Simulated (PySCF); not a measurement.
**EPR calculation of CH$_{4}$OSi**

CH$_{4}$OSi, multiplicity 3, SMILES O[C][SiH3], computed with UKS B3LYP, IGLO-III on C O Si, pcH-1 on H, non-relativistic, mean-field spin-orbit, GIAO (PySCF 2.14.0).

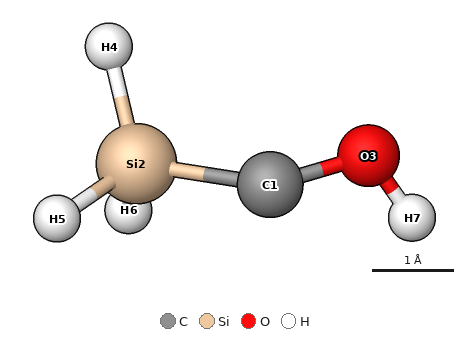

The structure as given in the input (ball-and-stick view, seen at a tilt; atoms are numbered from 1 in the order of the input).

The input:
```
{"job": {"kind": "epr"}, "charge": 0, "multiplicity": 3}
C     -0.132152     0.510184     0.832239
Si    -0.332407    -0.704150    -0.541990
O      0.469125     1.685659     0.921603
H     -1.088189    -0.114636    -1.694386
H     -1.100578    -1.856612     0.009464
H      0.984000    -1.200209    -1.068617
H      1.230740     1.645718     1.518769
```

The first line tells a small driver script what to run in PySCF; the rest is the geometry in Å.

Run on 1 CPU thread, shared host.

Command:
```bash
OMP_NUM_THREADS=1 python <driver script> task.json out
```

What the program printed:
```
UKS, coarse grid
  cycle   1  E = -405.12435016  |g| = 3.85e-01
  cycle   2  E = -405.03266457  |g| = 6.41e-01
  cycle   3  E = -405.17404041  |g| = 7.53e-02
  cycle   4  E = -405.17637211  |g| = 1.87e-02
  cycle   5  E = -405.17655247  |g| = 8.88e-03
  cycle   6  E = -405.17660264  |g| = 1.84e-03
  cycle   7  E = -405.17660577  |g| = 6.15e-04
UKS, final grid
  cycle   1  E = -405.17661546  |g| = 5.64e-04
  cycle   2  E = -405.17661533  |g| = 8.78e-04
  cycle   3  E = -405.17661559  |g| = 1.17e-04
  cycle   4  E = -405.17661560  |g| = 2.77e-05
E = -405.17661560 Eh   <S^2> = 2.0068 (exact 2.0000)
g shifts (ppm)      1          2          3
  rmc          -172       -172       -172
  gc             27         -5        -15
  oz_so        -165        470        845
  total        -310        293        658
hyperfine (MHz)  atom isotope    a_iso     a_fc   dipolar eigenvalues
    0   13C     187.39     187.53    -69.96     22.97     46.99
    1  29Si     -47.41     -47.46    -12.70      5.98      6.72
    2   17O     -30.61     -30.69    -26.49      4.19     22.31
    3    1H      51.73      51.73     -3.41     -1.87      5.29
    4    1H      -0.31      -0.31     -3.30     -3.16      6.45
    5    1H      51.13      51.13     -3.38     -1.91      5.28
    6    1H      58.44      58.42    -10.89     -8.90     19.78
zero-field splitting (cm-1)  D = 0.6477  E = 0.0219  (spin-spin 0.5512, spin-orbit 0.1069)
```

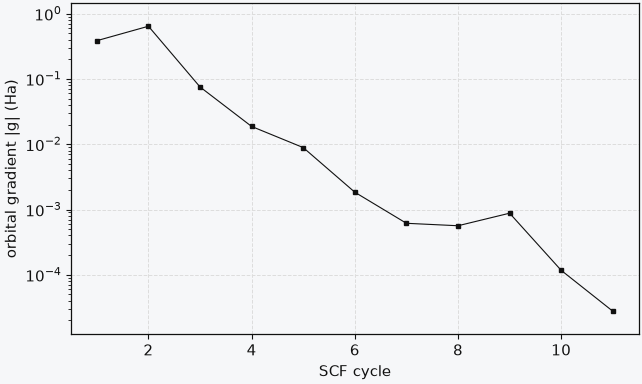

Convergence of the self-consistent field: orbital gradient |g| against the SCF cycle. All cycles printed in the log are drawn one after another.

Results in brief:

- outcome: converged
- total energy: −405.176616 hartree
- ⟨S²⟩: 2.007
- isotropic g: 2.0025
- wall time: 28 s
- peak memory: 0.46 GiB

Hardware used: one thread of Arm Neoverse N1. The machine was shared with other jobs.
